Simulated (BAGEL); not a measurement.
**HF/6-31G(d) (density fitting with cc-pvqz-jkfit, spherical functions) run of CHClFGeN (SMILES N#[C][GeH]([F])[Cl])**

What is the energy change on altering one bond length of CHClFGeN at HF/6-31G* (density fitting with cc-pvqz-jkfit, spherical functions)? 

The results are computed with BAGEL 1.2.2.

8 further runs of the same task are left out: 6 that didn't finish, 2 set aside as unsound or not needed.

## Step 1: The system as given

CHClFGeN: 6 atoms, total charge 0, spin state singlet. SMILES: `N#[C][GeH]([F])[Cl]`. Geometry: relaxed at PBE0-D4/def2-TZVP.

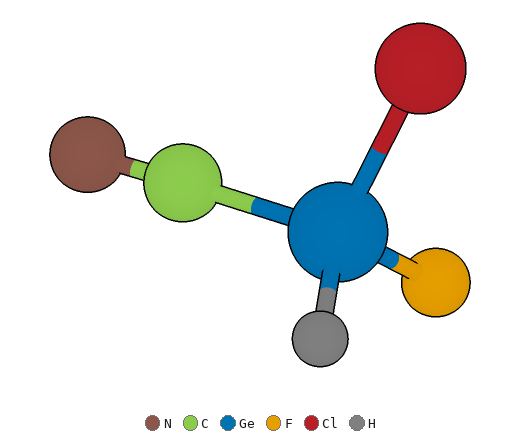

Viewed from a chosen angle; nitrogen brown, carbon green, germanium blue, fluorine amber, chlorine red, hydrogen grey.

## Step 2: The energy at HF/6-31G(d) (density fitting with cc-pvqz-jkfit, spherical functions)

Input file input.json:

```json
{ "bagel": [

{
  "title": "molecule",
  "basis": "6-31gs.json",
  "df_basis": "cc-pvqz-jkfit",
  "angstrom": true,
  "geometry": [
    { "atom": "N", "xyz": [   -1.036900,   -2.307000,    0.030700 ] },
    { "atom": "C", "xyz": [   -0.544000,   -1.267300,    0.040100 ] },
    { "atom": "Ge", "xyz": [    0.237100,    0.477900,    0.107700 ] },
    { "atom": "F", "xyz": [    1.896000,    0.253800,   -0.276600 ] },
    { "atom": "Cl", "xyz": [   -0.627600,    1.648100,   -1.423900 ] },
    { "atom": "H", "xyz": [    0.117300,    1.130400,    1.475800 ] }
  ]
},
{
  "title": "hf"
},
{
  "title": "print",
  "file": "orbitals.molden",
  "orbitals": true
}

]}
```

The basis set 6-31G* is read from a file made from the Basis Set Exchange's data (not shown).

Started as:

```console
BAGEL_NUM_THREADS=1 BAGEL input.json > input.out
```

What it wrote:

```text
* using 1 threads per process

  ===============================================================
  ===============================================================

  *** Geometry ***

  { "atom" : "N", "xyz" : [     -1.959457,     -4.359598,      0.058015 ] },
  { "atom" : "C", "xyz" : [     -1.028011,     -2.394850,      0.075778 ] },
  { "atom" : "Ge", "xyz" : [      0.448054,      0.903100,      0.203524 ] },
  { "atom" : "F", "xyz" : [      3.582921,      0.479612,     -0.522698 ] },
  { "atom" : "Cl", "xyz" : [     -1.185992,      3.114458,     -2.690781 ] },
  { "atom" : "H", "xyz" : [      0.221665,      2.136146,      2.788858 ] },

  Number of auxiliary basis functions:      735

  Since a DF basis is specified, we compute 2- and 3-index integrals:
    o Being stored without compression. Storage requirement is 0.052 GB

  Number of basis functions:       94
  Number of electrons      :       72

    * METHOD: MOLECULE                             0.48

  *** RHF ***

  === Nuclear Repulsion ===
   429.9881248137

      * DIIS with orbital gradients will be used.

  === RHF iteration (6-31gs.json) ===
      0      -2726.67241563          0.02070837           0.15
      1      -2726.77848571          0.01846445           0.14
      2      -2726.96157644          0.00173023           0.17
      3      -2726.96401256          0.00089754           0.14
      4      -2726.96460835          0.00017115           0.14
      5      -2726.96463933          0.00005725           0.15
      6      -2726.96464349          0.00001975           0.14
      7      -2726.96464403          0.00000506           0.14
      8      -2726.96464405          0.00000197           0.14
      9      -2726.96464405          0.00000067           0.16
     10      -2726.96464405          0.00000045           0.15
     11      -2726.96464405          0.00000016           0.14
     12      -2726.96464405          0.00000008           0.14
     13      -2726.96464405          0.00000004           0.14
     14      -2726.96464405          0.00000002           0.14
     15      -2726.96464405          0.00000001           0.14
    * SCF iteration converged.

    * Permanent dipole moment:
           (    0.025686,    -0.979703,    -0.738370) a.u.

    * METHOD: HF                                   2.61

    * METHOD: PRINT                                0.01

  ===============================================================
```

Run time: 3.6 s. Hardware: 1 thread of Intel Xeon 6975P-C (Granite Rapids), shared host; peak memory 0.21 GiB.

## Step 3: The distorted shape

Input file hf.json:

```json
{ "bagel": [

{
  "title": "molecule",
  "basis": "6-31gs.json",
  "df_basis": "cc-pvqz-jkfit",
  "angstrom": true,
  "geometry": [
    { "atom": "N", "xyz": [   -2.363995,   -2.127723,    0.338134 ] },
    { "atom": "C", "xyz": [   -1.871095,   -1.088023,    0.347534 ] },
    { "atom": "Ge", "xyz": [   -1.089995,    0.657177,    0.415134 ] },
    { "atom": "F", "xyz": [    1.896000,    0.253800,   -0.276600 ] },
    { "atom": "Cl", "xyz": [   -1.954695,    1.827377,   -1.116466 ] },
    { "atom": "H", "xyz": [   -1.209795,    1.309677,    1.783234 ] }
  ]
},
{
  "title": "hf"
},
{
  "title": "print",
  "file": "orbitals.molden",
  "orbitals": true
}

]}
```

The basis set 6-31G* is read from a file made from the Basis Set Exchange's data (not shown).

Started as:

```console
BAGEL_NUM_THREADS=1 BAGEL hf.json > hf.out
```

What it wrote:

```text
* using 1 threads per process

  ===============================================================
  ===============================================================

  *** Geometry ***

  { "atom" : "N", "xyz" : [     -4.467303,     -4.020814,      0.638981 ] },
  { "atom" : "C", "xyz" : [     -3.535857,     -2.056065,      0.656744 ] },
  { "atom" : "Ge", "xyz" : [     -2.059792,      1.241885,      0.784490 ] },
  { "atom" : "F", "xyz" : [      3.582921,      0.479612,     -0.522698 ] },
  { "atom" : "Cl", "xyz" : [     -3.693838,      3.453242,     -2.109815 ] },
  { "atom" : "H", "xyz" : [     -2.286181,      2.474931,      3.369824 ] },

  Number of auxiliary basis functions:      735

  Since a DF basis is specified, we compute 2- and 3-index integrals:
    o Being stored without compression. Storage requirement is 0.052 GB

  Number of basis functions:       94
  Number of electrons      :       72

    * METHOD: MOLECULE                             0.48

  *** RHF ***

  === Nuclear Repulsion ===
   378.3906705470

      * DIIS with orbital gradients will be used.

  === RHF iteration (6-31gs.json) ===
      0      -2726.30777835          0.02217859           0.15
      1      -2725.54968963          0.03568736           0.14
      2      -2726.69716468          0.00615699           0.16
      3      -2726.73304099          0.00232090           0.15
      4      -2726.73753477          0.00047038           0.14
      5      -2726.73801444          0.00023736           0.14
      6      -2726.73811079          0.00011730           0.14
      7      -2726.73813734          0.00003031           0.15
      8      -2726.73813984          0.00001572           0.15
      9      -2726.73814042          0.00000972           0.16
     10      -2726.73814086          0.00000639           0.15
     11      -2726.73814107          0.00000408           0.14
     12      -2726.73814116          0.00000265           0.15
     13      -2726.73814120          0.00000125           0.14
     14      -2726.73814121          0.00000040           0.14
     15      -2726.73814121          0.00000023           0.15
     16      -2726.73814121          0.00000015           0.15
     17      -2726.73814121          0.00000010           0.14
     18      -2726.73814121          0.00000005           0.16
     19      -2726.73814121          0.00000004           0.15
     20      -2726.73814121          0.00000002           0.15
     21      -2726.73814121          0.00000001           0.15
     22      -2726.73814121          0.00000001           0.15
    * SCF iteration converged.

    * Permanent dipole moment:
           (    2.456963,    -1.227295,    -1.104227) a.u.

    * METHOD: HF                                   3.68

    * METHOD: PRINT                                0.01

  ===============================================================
```

It took 4.5 s on 1 thread of Intel Xeon 6975P-C (Granite Rapids), shared host; peak memory 0.21 GiB.

## Step 4: Results

Level: HF/6-31G* (density fitting with cc-pvqz-jkfit, spherical functions).

| quantity | value |
| --- | --- |
| first shape: total energy | -2726.96464 Eh |
| first shape: dipole moment | 3.12 D |
| first shape: HOMO energy | -13.40 eV |
| first shape: LUMO energy | 2.12 eV |
| first shape: HOMO–LUMO gap | 15.51 eV |
| distorted shape: total energy | -2726.73814 Eh |
| distorted shape: dipole moment | 7.52 D |
| distorted shape: HOMO energy | -10.63 eV |
| distorted shape: LUMO energy | -2.37 eV |
| distorted shape: HOMO–LUMO gap | 8.26 eV |
| energy change with the Ge3–F4 bond stretched from 1.718 to 3.092 Å | 6.163 eV |

**Reading.** One bond (distorted shape) is far stretched, which a spin-restricted single reference describes badly; a broken-symmetry solution may lie lower. With the Ge3–F4 bond stretched from 1.718 to 3.092 Å the energy rises by 6.16 eV (595 kJ/mol). The first shape isn't relaxed at this level, so the change isn't measured from a minimum. A restricted reference can't describe the breaking bond well at this length.
